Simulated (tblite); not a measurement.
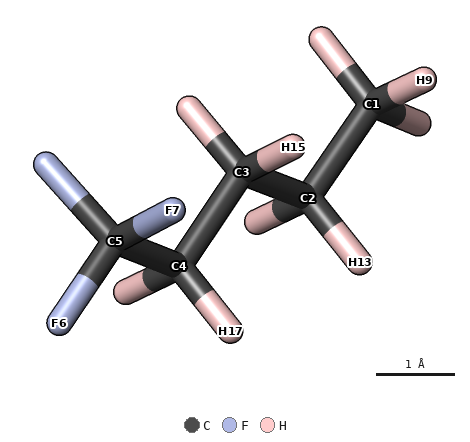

Figure 1. The structure as given in the input (stick view, seen at a tilt; atoms are numbered from 1 in the order of the input). Bond lengths as drawn: C–C 1.51 to 1.53 Å, C–F 1.34 Å and C–H 1.09 Å.

C₅H₉F₃: molecular dynamics (part 1 of 3)

The run: molecular dynamics of C₅H₉F₃ (1,1,1-trifluoropentane), SMILES CCCCC(F)(F)F. Method and program: GFN2-xTB Langevin dynamics, gas phase (tblite 0.8.0).

It belongs to a series of runs on one base structure; here: constitutional isomer.

### The program's output
```
t/fs     T/K      E/eV
    0.0   518.0   -803.19426
   25.0   390.0   -802.38445
   50.0   561.4   -802.29268
   75.0   613.4   -802.46291
  100.0   410.3   -802.14646
  125.0   414.8   -802.16422
  150.0   395.8   -802.20619
  175.0   460.7   -802.02812
  200.0   382.1   -802.19491
  225.0   556.0   -802.52649
  250.0   413.8   -802.25519
  275.0   419.9   -802.42229
  300.0   396.3   -801.93700
  325.0   533.5   -801.86558
  350.0   418.2   -801.92383
  375.0   646.8   -802.00660
  400.0   854.1   -802.24110
  425.0   718.9   -802.04324
  450.0   521.4   -801.52459
  475.0   543.4   -801.37538
  500.0   802.7   -801.62223
  525.0   676.4   -801.66136
  550.0   560.6   -801.96487
  575.0   593.3   -801.72641
  600.0   583.0   -802.07790
  625.0   706.2   -802.28357
  650.0   613.0   -801.85755
  675.0   536.6   -801.55406
  700.0   587.0   -801.90126
  725.0   757.0   -802.27901
  750.0   643.3   -801.69398
  775.0   920.7   -802.05550
  800.0   663.0   -801.82036
  825.0   696.7   -801.76363
  850.0   567.5   -801.53024
  875.0   787.2   -801.86203
  900.0  1056.8   -801.91885
  925.0   792.7   -801.68549
  950.0   606.8   -801.26953
  975.0   834.8   -801.65974
 1000.0   805.9   -801.80951
```

### Trajectory as extended XYZ (Å, eV, eV/Å), 41 frames, from step=0 to step=40
```
17
Properties=species:S:1:pos:R:3:forces:R:3 step=0 time_fs=0.0 energy=-803.19426 temperature=518.0
C    -2.5361   -0.2765    0.1986    0.0025  -0.0013   0.0010
C    -1.2805    0.5760    0.0673    0.0027   0.0014   0.0020
C    -0.0245   -0.2896    0.0001    0.0011   0.0034  -0.0008
C     1.2392    0.5646   -0.1066    0.0011  -0.0001  -0.0001
C     2.4802   -0.2990   -0.1669   -0.0016  -0.0023  -0.0015
F     3.6031    0.4351   -0.2515    0.0005  -0.0006  -0.0020
F     2.6206   -1.0785    0.9165    0.0006   0.0005  -0.0001
F     2.4861   -1.1205   -1.2281    0.0021  -0.0026  -0.0009
H    -2.4942   -0.8815    1.1015    0.0016   0.0014  -0.0048
H    -2.6353   -0.9421   -0.6556   -0.0030  -0.0031   0.0018
H    -3.4209    0.3529    0.2485    0.0016   0.0021  -0.0033
H    -1.3484    1.1873   -0.8351    0.0023  -0.0017   0.0024
H    -1.2078    1.2517    0.9220   -0.0053  -0.0009   0.0034
H    -0.0847   -0.9529   -0.8653   -0.0008  -0.0008   0.0014
H     0.0367   -0.9117    0.8957    0.0002   0.0034  -0.0010
H     1.2204    1.1757   -1.0111   -0.0015   0.0003   0.0044
H     1.3390    1.2211    0.7599   -0.0041   0.0008  -0.0020
17
Properties=species:S:1:pos:R:3:forces:R:3 step=1 time_fs=25.0 energy=-802.38445 temperature=390.0
C    -2.5468   -0.4044    0.2416   -1.7020   2.4515  -1.0016
C    -1.3920    0.5925    0.0593   -0.0781   0.0659  -0.1965
C    -0.0883   -0.1804    0.1068    1.5140   0.1609  -0.3212
C     1.2589    0.6496   -0.1618   -0.2127   0.6137   1.0726
C     2.4132   -0.2988   -0.1831    1.8240  -1.4697  -0.0198
F     3.6464    0.3151   -0.2489   -0.9641   0.1151   0.3510
F     2.4860   -1.1419    0.8910   -0.2536   0.9824   0.2122
F     2.5159   -1.2048   -1.1695   -0.7384   0.3441  -0.7978
H    -2.3808   -1.0545    1.0169    0.3476  -0.9859   2.3390
H    -2.8239   -1.0752   -0.5410    0.4803  -0.0399  -1.2915
H    -3.4878    0.2110    0.3814    0.9141  -0.7186   0.2873
H    -1.4947    1.0996   -0.9321    0.0862  -0.1433   0.8898
H    -1.4170    1.3182    0.9001   -0.1159  -0.2295  -0.6793
H    -0.1614   -0.8893   -0.7444    0.2894  -0.0990   0.7769
H     0.0265   -0.6941    1.1276   -0.0944   0.5452  -1.6112
H     1.3467    1.3603   -1.0312   -0.6040  -1.1105   0.4784
H     1.5452    1.3006    0.7165   -0.6923  -0.4824  -0.4883
17
Properties=species:S:1:pos:R:3:forces:R:3 step=2 time_fs=50.0 energy=-802.29268 temperature=561.4
C    -2.5821   -0.3873    0.2545    0.1793  -0.7307  -1.4973
C    -1.5108    0.7306    0.1038    1.0506  -1.3442   1.2768
C    -0.1776   -0.1045    0.0853    0.9208   1.5398   0.6910
C     1.1887    0.5798   -0.2936    0.1813   1.8595  -0.6414
C     2.3351   -0.3889   -0.1854    0.0515  -1.3190   0.8585
F     3.4982    0.2304   -0.0267    0.3146   0.1065  -0.4189
F     2.2612   -1.1873    0.9602   -0.1224   0.4139  -1.4091
F     2.4527   -1.2233   -1.2836   -0.1426   0.7293   1.3635
H    -2.5022   -1.0107    1.1411   -0.0290   0.7724   0.3945
H    -2.5734   -1.2009   -0.5373    0.6750   1.1248   0.2725
H    -3.5494    0.0261    0.0895   -0.8220   0.4210   0.6035
H    -1.6444    1.3738   -0.7615   -0.0584  -0.3236  -0.0974
H    -1.4980    1.3902    1.0285   -0.1490  -0.7401  -1.0488
H    -0.2107   -0.8731   -0.6570   -0.5558  -0.7348  -0.1485
H    -0.0831   -0.5154    1.1321    0.0865   0.1807  -1.1992
H     1.3004    0.9390   -1.3925   -0.7999  -0.5358   1.4679
H     1.5049    1.5143    0.3079   -0.7805  -1.4199  -0.4678
17
Properties=species:S:1:pos:R:3:forces:R:3 step=3 time_fs=75.0 energy=-802.46291 temperature=613.4
C    -2.6238   -0.3023    0.3008   -0.0639  -0.9765   0.5804
C    -1.4702    0.6957    0.1789    0.3379  -0.2969   0.6423
C    -0.2115   -0.1576    0.0863   -0.4749   0.2330   1.1982
C     1.0140    0.5240   -0.3729    2.7268  -0.0486  -0.0673
C     2.2641   -0.4270   -0.1779   -0.6740  -0.0263   0.9463
F     3.3755    0.2554    0.2086   -0.4526  -0.3105  -0.8757
F     2.1067   -1.3394    0.8128   -0.3055   0.4054   0.3137
F     2.4919   -1.2336   -1.2177    0.3969   0.7428  -0.5027
H    -2.7720   -0.8487    1.2916    0.4768   1.1610  -1.1192
H    -2.5690   -1.0963   -0.4468    0.7442  -0.1364   0.0360
H    -3.5239    0.1323   -0.0162   -1.4695   1.0631   0.3216
H    -1.5489    1.3337   -0.6838   -0.3826   0.0006  -0.6139
H    -1.3509    1.4055    1.0301   -0.4208  -0.6649  -0.2820
H    -0.3997   -1.0513   -0.4649   -0.0599  -0.4866  -0.7194
H    -0.0314   -0.4682    1.0993    0.1358  -0.4438   0.6842
H     1.0202    0.7791   -1.4105   -0.1998  -0.0125  -0.9431
H     1.2791    1.4610    0.1301   -0.3150  -0.2030   0.4005
17
Properties=species:S:1:pos:R:3:forces:R:3 step=4 time_fs=100.0 energy=-802.14646 temperature=410.3
C    -2.7468   -0.2081    0.2858   -0.4990  -1.0664   1.3856
C    -1.4875    0.5398    0.1349    1.3275   1.3891  -1.1931
C    -0.2245   -0.2895    0.1461   -2.8368  -2.6150  -0.1216
C     0.9444    0.3851   -0.2843    4.0785  -0.0925  -0.8512
C     2.2359   -0.5571   -0.1498   -3.3670   2.4936   2.2049
F     3.2336    0.2296    0.2349    1.0160  -0.1557   0.3242
F     1.9200   -1.3956    0.8748    1.3119  -0.5326  -0.5206
F     2.5488   -1.1299   -1.2318    0.8447  -1.8866  -1.8881
H    -2.7471   -0.6636    1.3009   -0.1586   0.1660  -0.5396
H    -2.8758   -1.0089   -0.4165    0.1954  -0.3442  -0.4425
H    -3.6076    0.4153    0.2087   -0.5387   0.5767  -0.0052
H    -1.3796    1.0820   -0.7946   -0.8003   0.1748  -0.8540
H    -1.3905    1.3449    0.8476   -0.1024   0.0522   0.7847
H    -0.3548   -1.2141   -0.5011   -0.1370   0.8335   0.5454
H    -0.1001   -0.6248    1.1260    0.1581  -0.8361   1.7806
H     0.8946    0.6646   -1.2980   -0.0447   0.5441  -1.4198
H     1.3093    1.1980    0.2869   -0.4475   1.2990   0.8104
17
Properties=species:S:1:pos:R:3:forces:R:3 step=5 time_fs=125.0 energy=-802.16422 temperature=414.8
C    -2.8385   -0.1636    0.3205   -1.8656   0.1783   0.8340
C    -1.5183    0.4230    0.1456    2.0501   0.4983  -1.8969
C    -0.3418   -0.5782    0.2406   -1.1235  -0.4974   0.2036
C     0.7790    0.3047   -0.2040    3.9869  -1.4818  -0.1821
C     2.2076   -0.4975   -0.0875   -3.2078   1.1856   1.2405
F     3.2449    0.2141    0.2901    0.5990   0.7871   0.3237
F     2.0170   -1.4374    0.8422    0.5854  -0.7333   0.3538
F     2.5056   -1.0538   -1.2084    0.5367  -1.1237  -1.7344
H    -2.7304   -0.7096    1.2397   -0.5298  -0.9783   0.1947
H    -3.1167   -0.7494   -0.5523   -0.1099  -0.2389   0.3960
H    -3.6522    0.5647    0.5458    0.6048  -0.2399  -0.5254
H    -1.3311    0.7733   -0.8746   -0.8383   0.3743  -0.2949
H    -1.2973    1.2933    0.7401   -0.1817   0.0927   0.7605
H    -0.5231   -1.5084   -0.4152    0.3607   1.4622   0.8923
H    -0.1961   -0.8959    1.2885   -0.0672  -0.0519  -0.4922
H     0.8016    0.5250   -1.2752   -0.5195   0.5112   0.3120
H     0.9243    1.1404    0.4776   -0.2804   0.2556  -0.3851
17
Properties=species:S:1:pos:R:3:forces:R:3 step=6 time_fs=150.0 energy=-802.20619 temperature=395.8
C    -2.9455   -0.1911    0.3261   -0.8831   1.0646   0.2186
C    -1.5981    0.4130    0.1428    2.0430   0.8761  -0.4852
C    -0.3687   -0.5956    0.2706   -1.3038  -0.1644  -1.0631
C     0.8487    0.2540   -0.1402    2.0443  -1.2460   0.4360
C     2.2459   -0.5042    0.0092   -3.0032   0.1877  -0.6496
F     3.1489    0.3615    0.3659    1.3500   0.3216   0.4131
F     2.1891   -1.5395    0.8201    0.4275  -0.4401   0.9111
F     2.5532   -1.0239   -1.1911    0.6134  -0.0514  -0.2126
H    -2.8640   -0.8200    1.1798   -0.3117  -1.0615   0.3043
H    -3.2899   -0.6492   -0.5950   -0.1153  -0.3562   0.3566
H    -3.6690    0.5988    0.6425    0.3494  -0.4896  -0.5613
H    -1.4546    0.8444   -0.8666   -0.4118  -0.0995   0.2968
H    -1.4976    1.3051    0.8372    0.3006  -1.2018  -0.4257
H    -0.5107   -1.5179   -0.4569    0.1968   1.8580   1.2455
H    -0.3541   -1.0235    1.3014    0.4289   0.5349  -0.7627
H     1.0300    0.4328   -1.2312   -1.4496   0.6707   0.8278
H     0.9458    1.1370    0.5333   -0.2753  -0.4030  -0.8496
17
Properties=species:S:1:pos:R:3:forces:R:3 step=7 time_fs=175.0 energy=-802.02812 temperature=460.7
C    -3.0323   -0.2934    0.4296    1.3653   0.7014   0.0383
C    -1.7351    0.4847    0.0866    1.4966   0.0269   0.8004
C    -0.4087   -0.4847    0.1554   -1.3509   4.0444  -0.4313
C     0.8652    0.3244   -0.1447    1.6044  -0.9752   1.3364
C     2.2259   -0.4907   -0.0577   -1.8557  -0.6571   1.5866
F     3.0765    0.4324    0.3953    1.0262  -0.7058  -0.2393
F     2.2650   -1.5999    0.8468   -0.1387   1.8467  -1.1420
F     2.5873   -1.0074   -1.2121    0.4688   0.0955  -0.1914
H    -2.9883   -0.9083    1.3397    0.4236  -0.1103  -0.6991
H    -3.2445   -0.8064   -0.4893   -0.5747  -0.6721   0.1642
H    -3.7685    0.4417    0.6597   -0.7914   0.4698  -0.2086
H    -1.8705    1.0432   -0.8727    0.3095  -0.9194   0.4870
H    -1.5499    1.3205    0.8329   -0.1398  -1.0467  -0.5297
H    -0.4790   -1.3276   -0.4196   -0.4207  -1.7862  -1.8898
H    -0.4138   -0.8094    1.1511    0.3372  -0.3291   1.5378
H     1.0837    0.7896   -1.1214   -1.1326   0.0910   0.3793
H     1.0486    1.0237    0.7161   -0.6272  -0.0738  -0.9986
17
Properties=species:S:1:pos:R:3:forces:R:3 step=8 time_fs=200.0 energy=-802.19491 temperature=382.1
C    -2.9314   -0.3007    0.4905   -0.8335   1.0459  -1.0777
C    -1.7639    0.5754    0.0175    0.0225  -1.5537  -0.6725
C    -0.5569   -0.3590    0.0209    0.1010   0.5996  -0.0480
C     0.7825    0.3068   -0.0927    1.5414  -0.2311   2.3368
C     2.1122   -0.4322   -0.0621    1.1366  -1.3562   1.1465
F     3.1243    0.3817    0.4055   -0.8256  -0.0656  -0.6311
F     2.2397   -1.5050    0.7864   -0.7937   0.4749  -0.2232
F     2.5425   -0.9228   -1.2199   -0.1881   0.2579  -0.4516
H    -2.8988   -0.6795    1.5217    0.5114  -0.0980  -0.7225
H    -3.0029   -1.0466   -0.3259   -0.3924  -0.0681   1.0868
H    -3.8222    0.3464    0.4628   -0.0127  -0.4154  -0.1130
H    -1.9593    1.0297   -0.9570   -0.1008  -0.5303  -0.2463
H    -1.6048    1.3957    0.6123    0.4269   1.8034   1.9779
H    -0.5779   -0.9528   -0.8176   -0.5822  -1.6419  -2.2929
H    -0.7309   -1.0373    0.8217    0.6742  -0.2516   1.1503
H     0.9060    0.8768   -0.9488   -0.3311   1.2469  -1.8412
H     0.9576    0.9455    0.7563   -0.3539   0.7832   0.6216
17
Properties=species:S:1:pos:R:3:forces:R:3 step=9 time_fs=225.0 energy=-802.52649 temperature=556.0
C    -2.9011   -0.3028    0.5604    0.8916  -0.0993   0.1196
C    -1.7301    0.4915   -0.0483   -0.1343   1.7977   1.4058
C    -0.4433   -0.2961   -0.1244   -1.7256  -2.3663  -1.7155
C     0.8167    0.4545    0.0290    0.0925   1.5950   1.6429
C     2.0279   -0.3624    0.0060    2.0080  -1.2232  -0.8725
F     3.1025    0.3520    0.4204   -0.2250  -0.2563   0.0752
F     1.9864   -1.4787    0.7463    0.0205   0.2179  -0.0853
F     2.4078   -0.7873   -1.2705   -0.6239   0.3296   1.0916
H    -2.6152   -0.3968    1.6337   -0.3879  -0.6246  -0.7709
H    -2.9795   -1.2654    0.0315   -0.2662   0.3559   0.5472
H    -3.8405    0.2412    0.5698    0.0598  -0.0348  -0.4148
H    -1.9145    1.0675   -0.9415   -0.4252  -0.3115  -0.5472
H    -1.5646    1.2768    0.7243    0.1223  -0.0248  -0.3631
H    -0.4764   -0.9474   -1.0631    0.3190   0.9674   0.6939
H    -0.5884   -1.0369    0.6534    0.6859  -0.2139   0.5250
H     1.0606    1.2780   -0.6133   -0.5169   0.3822  -1.0555
H     0.7868    0.9669    1.0264    0.1056  -0.4910  -0.2764
17
Properties=species:S:1:pos:R:3:forces:R:3 step=10 time_fs=250.0 energy=-802.25519 temperature=413.8
C    -2.8208   -0.2840    0.6125    0.1683   0.0049   1.6139
C    -1.7100    0.5051    0.0350    0.8700   2.9821  -0.6314
C    -0.3870   -0.2644   -0.2255   -2.5916  -0.9420  -0.8089
C     0.7933    0.5622    0.1272    1.0123   3.4340   0.0489
C     2.0151   -0.2784    0.0304    0.8788  -1.3446  -0.6701
F     3.1918    0.2240    0.4834   -0.9972  -0.2817  -0.1703
F     1.7588   -1.4376    0.6964    0.9166   0.3424  -0.1130
F     2.2860   -0.6834   -1.2826   -0.3098   0.5362   1.3546
H    -2.5417   -0.6425    1.6179   -0.2503   0.0788  -0.3219
H    -2.9312   -1.1004   -0.0284   -0.5419  -1.5253  -0.7455
H    -3.7600    0.2495    0.6791    0.0092   0.2140  -0.0005
H    -2.0206    0.8503   -0.9723   -0.1146   0.1586   0.4851
H    -1.5223    1.4965    0.6209   -0.1748  -1.6851  -0.6463
H    -0.5246   -0.5748   -1.3226    1.1476   0.5105   1.2649
H    -0.4431   -1.2262    0.3073    0.2874   0.4137   0.2097
H     0.9174    1.4508   -0.6144   -0.2064  -1.3233   0.9363
H     0.7600    1.1274    1.1765   -0.1034  -1.5731  -1.8055
17
Properties=species:S:1:pos:R:3:forces:R:3 step=11 time_fs=275.0 energy=-802.42229 temperature=419.9
C    -2.8182   -0.2880    0.4739    0.6586   0.4694   0.1369
C    -1.7252    0.6696    0.0424    1.6759   0.4803   1.2439
C    -0.3786   -0.0899   -0.3518   -2.3031   0.7463   1.8322
C     0.8496    0.6536    0.1583   -0.0886   1.6072  -1.3691
C     1.9581   -0.2974   -0.0161    1.2647  -1.1010   2.0220
F     3.1258    0.0603    0.5953   -0.1859   0.4234  -0.5382
F     1.6872   -1.4721    0.6800   -0.0224   0.4289  -0.6105
F     2.2282   -0.6352   -1.2376    0.3301  -0.2852  -1.0948
H    -2.4033   -0.8375    1.3179   -0.6100   0.3019   0.4447
H    -3.0018   -1.0441   -0.2368   -0.5099  -0.5921  -1.1614
H    -3.6991    0.3228    0.6546   -0.0761  -0.5343   0.3946
H    -2.0217    1.3954   -0.7252    0.0661  -0.3968   0.1460
H    -1.5164    1.2461    1.0121   -0.0314  -0.3138  -1.4019
H    -0.4917   -0.4000   -1.3679    0.7166   0.3805  -0.7782
H    -0.3787   -1.0122    0.2254   -0.2730  -0.2286   0.0922
H     1.0344    1.6585   -0.3274   -0.0294  -1.1663  -0.0899
H     0.8452    0.9104    1.2000   -0.5821  -0.2198   0.7317
17
Properties=species:S:1:pos:R:3:forces:R:3 step=12 time_fs=300.0 energy=-801.93700 temperature=396.3
C    -2.8008   -0.2327    0.3791    0.0537  -0.3469  -2.0498
C    -1.7136    0.8239    0.0893   -0.7082  -2.9969  -1.7153
C    -0.5135   -0.0312   -0.3434   -0.1930   0.4735  -0.1797
C     0.7648    0.5998    0.2104    0.3156  -1.9712  -2.9578
C     1.9029   -0.4059    0.0952    0.9931   1.4818  -0.8750
F     3.0576    0.0822    0.6766   -0.8723  -0.6423  -0.1824
F     1.5644   -1.5433    0.6353    0.3468  -0.8461   0.5883
F     2.2883   -0.6877   -1.1974   -0.4734   0.2622   0.8412
H    -2.4864   -0.9882    1.1249   -0.6387   1.0345  -0.0651
H    -2.9357   -0.8486   -0.5954   -0.0410   0.9691   1.4424
H    -3.6679    0.3999    0.5053   -0.6399  -0.8930   0.7320
H    -2.0573    1.4276   -0.7707    0.2600   0.0482   0.7175
H    -1.5209    1.3609    0.9442    0.3532   1.3906   1.6734
H    -0.6515   -0.0438   -1.4354    1.1480   0.0735   0.1004
H    -0.5143   -1.0801   -0.0825   -0.6261  -0.1606   0.6129
H     0.8615    1.3949   -0.4456    1.1871   1.7781  -1.5535
H     0.7719    1.0596    1.1199   -0.4647   0.3454   2.8707
17
Properties=species:S:1:pos:R:3:forces:R:3 step=13 time_fs=325.0 energy=-801.86558 temperature=533.5
C    -2.9407   -0.1125    0.3412    1.9561   0.5274  -1.8033
C    -1.6887    0.8820    0.1340   -1.1927  -2.8457  -0.7804
C    -0.5060    0.0678   -0.4226   -0.6160  -0.5076   0.1206
C     0.8469    0.6075    0.1219   -2.0503  -0.3326  -0.4168
C     1.9084   -0.4538    0.1572    1.3373   2.4695  -3.0161
F     2.9138    0.0746    0.8725    0.5814  -0.6497   0.0527
F     1.5727   -1.5983    0.5918   -0.6089  -1.7844   1.3745
F     2.4126   -0.7448   -1.1291   -0.1079   0.5339   1.0479
H    -2.7816   -0.7980    1.1792   -0.2801   0.6871  -0.0842
H    -2.9507   -0.7455   -0.5677   -0.4002   0.2858   0.4152
H    -3.7964    0.5301    0.3473   -0.5881  -0.2765   0.4861
H    -1.9483    1.7465   -0.4647    0.0547  -0.0957   0.0706
H    -1.3999    1.0664    1.0925    0.4486   1.5741   2.6299
H    -0.8326   -0.1056   -1.4653    1.5724   0.3361   0.0664
H    -0.4546   -0.9176    0.0457   -0.9617  -0.2588  -0.0993
H     1.0277    1.5924   -0.2601    0.9868   0.1012  -0.5194
H     0.6577    0.7346    1.1830   -0.1312   0.2360   0.4555
```

The tblite run behind this (17 atoms in its input) took 15 s (wall time) on one thread of Intel Xeon Platinum 8375C, with a peak memory of 0.18 GiB. The host was shared with other jobs, which can slow a run.
